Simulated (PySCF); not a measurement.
# C₂H₈O₃Si₃: what the fields show

Input file:

```
{"job": {"kind": "uv", "xc": "wB97X-D", "basis": "def2-SVPD", "nstates": 8, "ntriplets": 3}, "charge": 0, "multiplicity": 1}
Si    -2.942757    -0.283542    -0.054637
O     -1.774955     0.742658    -0.590425
C     -0.468567     0.537341    -0.378966
C      0.421214     1.426722    -0.818153
O      1.773346     1.357172    -0.675652
Si     2.707396     0.108370    -0.178020
Si     1.176585    -1.081026     1.058845
O     -0.204504    -0.610140     0.281317
H     -4.083440     0.472028    -0.548371
H     -2.907025    -0.401707     1.402544
H     -2.801952    -1.603863    -0.665528
H      0.079874     2.308294    -1.336752
H      3.202420    -0.585973    -1.376818
H      3.789958     0.839007     0.474066
H      1.002187    -0.689067     2.465308
H      1.022620    -2.527329     0.929830
```

Run with:

```sh
OMP_NUM_THREADS=1 python probes_run.py task.json out
```

Geometry: GFN2-xTB.

Method: PySCF, wB97X-D/def2-SVPD, SCF density, gas phase.

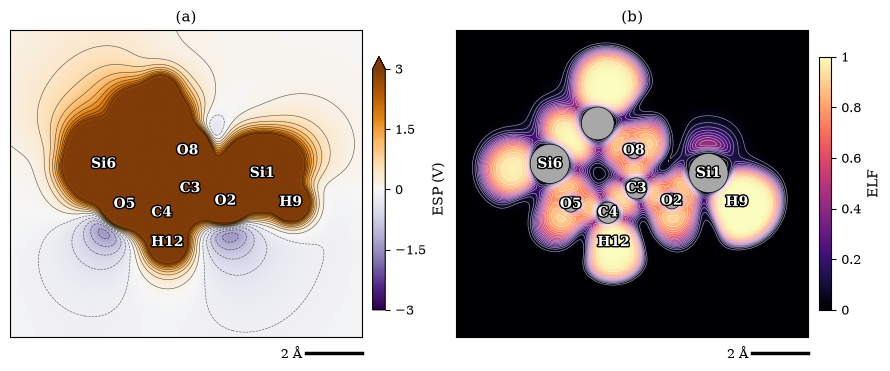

Figure 1. (a) electrostatic potential; (b) ELF on the plane of atoms O2, Si1 and H9. Grey discs cover the atomic cores in the ELF map.

Describe what can be read from this map.

The plane passes through Si, O, C and H nuclei. C–C (1.33 Å): the ELF peaks at about 0.90 between the atoms: a short, multiple covalent bond. C–O (1.34 Å): the ELF peaks at about 0.90 between the atoms, as expected for a polar covalent bond. Si–O (1.64 Å): the ELF peaks at about 0.85 between the atoms (a shared but strongly polarised pair). C–H (1.08 Å): the ELF climbs to about 1 towards the hydrogen, as it does in any bond to H (a covalent bond by its length). Si–H (1.45 Å): the ELF climbs to about 1 towards the hydrogen. The ELF also peaks beside O5, O2 and O8, away from the bonds: lone-pair regions. In this plane, outside the dense part of the molecule, the potential is most negative (−1.4 V) near O2.

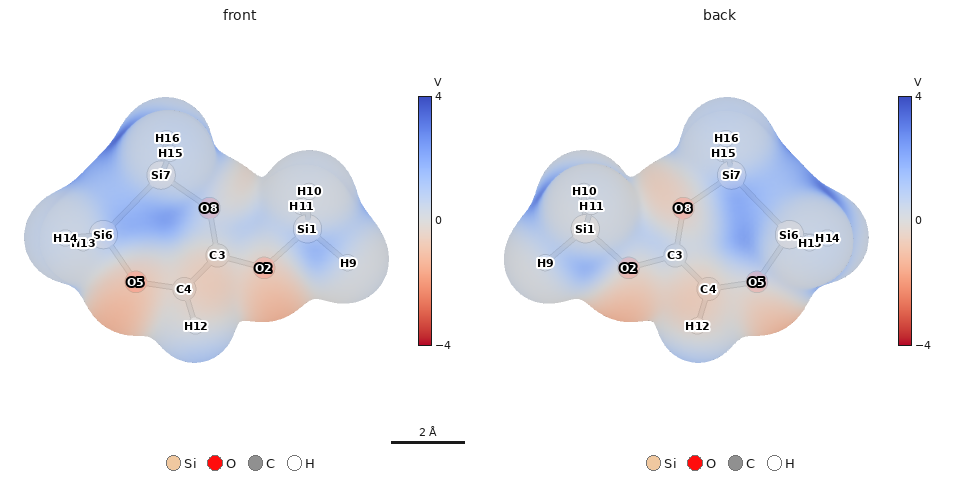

Figure 2. The molecular electrostatic potential painted on the density surface at 0.004 e/bohr³, seen from the front and from behind; the colour scale runs from red (negative) to blue (positive).

Describe the electrostatic potential map.

The most negative region (about −1.2 V, or −28 kcal/mol for a unit charge) lies over O2 and O5, the most positive (about +3.0 V, or +69 kcal/mol for a unit charge) over Si6 and Si7.

Run time: the TDDFT wB97X-D/def2-SVPD run behind this (16 atoms in its input) took 3.8 min (wall time) on one thread of Intel Xeon at 2.5 GHz, with a peak memory of 1.1 GiB. The host was shared, so the time is rough.
